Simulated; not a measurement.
Single-point calculation, with input and output: Al5Co3Ni2

Al5Co3Ni2 (P4/mmm, 10 atoms in the cell), set up with DFT, PBE, plane waves, PAW.

The structure was made by a generator, so it may or may not be a known phase.

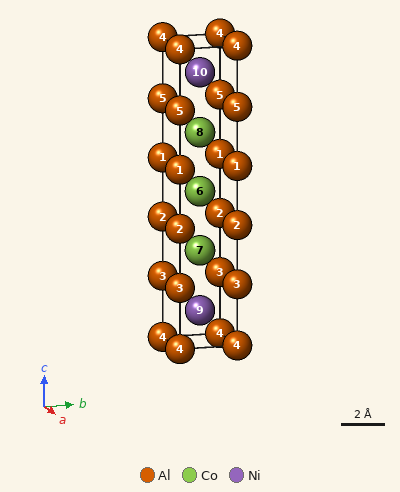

The structure (spheres-only view of the cell of the calculation, seen slightly off an axis; atoms are numbered from 1 in the order of the input).

**Input**
```yaml
crystal:
  lattice:
    - [2.8455942558, 0.0, 0.0]
    - [0.0, 2.8455942558, 0.0]
    - [0.0, 0.0, 14.5829759201]
  atoms:
    - { symbol: Al, position: [0.0, 0.0, 0.5985542342] }
    - { symbol: Al, position: [0.0, 0.0, 0.4014457658] }
    - { symbol: Al, position: [0.0, 0.0, 0.2040218952] }
    - { symbol: Al, position: [0.0, 0.0, 0.0] }
    - { symbol: Al, position: [0.0, 0.0, 0.7959781048] }
    - { symbol: Co, position: [0.5, 0.5, 0.5] }
    - { symbol: Co, position: [0.5, 0.5, 0.3030737362] }
    - { symbol: Co, position: [0.5, 0.5, 0.6969262638] }
    - { symbol: Ni, position: [0.5, 0.5, 0.1029697602] }
    - { symbol: Ni, position: [0.5, 0.5, 0.8970302398] }
basis:
  ecutwfc: 420
kpoints:
  Mp_grid: { grid: [14, 14, 4] }
hamiltonian:
  xc: pbe
scf:
  occupations: { method: gaussian, width: 0.1 }
  max_iter: 80
output:
  forces: true
  eigenvalues: true
  stress: true
```

Command:
```bash
dft run input.yaml --threads 4 --pin off --max-ram 8192MiB --backend cpu --events-out ev --progress --plain --runs-dir out
```

**What the program printed**
```
Error: YAML parse error: error: line 20 column 3: unknown field `Mp_grid`, expected one of mp_grid, list, band_path, initial_grid, further_shifts
  --> <input>:20:3
   |
18 |   ecutwfc: 420
19 | kpoints:
20 |   Mp_grid: { grid: [14, 14, 4] }
   |   ^ unknown field `Mp_grid`, expected one of mp_grid, list, band_path, initial_grid, further_shifts
21 | hamiltonian:
22 |   xc: pbe
   |
```

**Outcome**

```json
{"quantity": "outcome", "value": "refused by the program"}
{"quantity": "space group (tolerance 0.01 Å)", "value": "P4/mmm (123)"}
{"quantity": "hardware", "value": "4 threads of Arm Neoverse V2, 64 GiB of memory available, shared host"}
```

This input holds a deliberate fault: a misspelt key (`kpoints.mp_grid`). The program refused the input: “YAML parse error: error: line 20 column 3: unknown field `Mp_grid`, expected one of mp_grid, list, band_path, initial_grid, further_shifts --> <input>:20:3 | 18 | ecutwfc: 420 19 | kpoints: 20 | Mp_grid: { grid: [14, 14, 4] } | ^ unknown field `Mp_grid`, expected one of mp_grid, list, band_path, initial_grid, …”

Cost: the run behind this (10 atoms in its input) lasted 0.02 s of wall time on 4 threads of Arm Neoverse V2. The machine was shared with other jobs. The program was a development build.
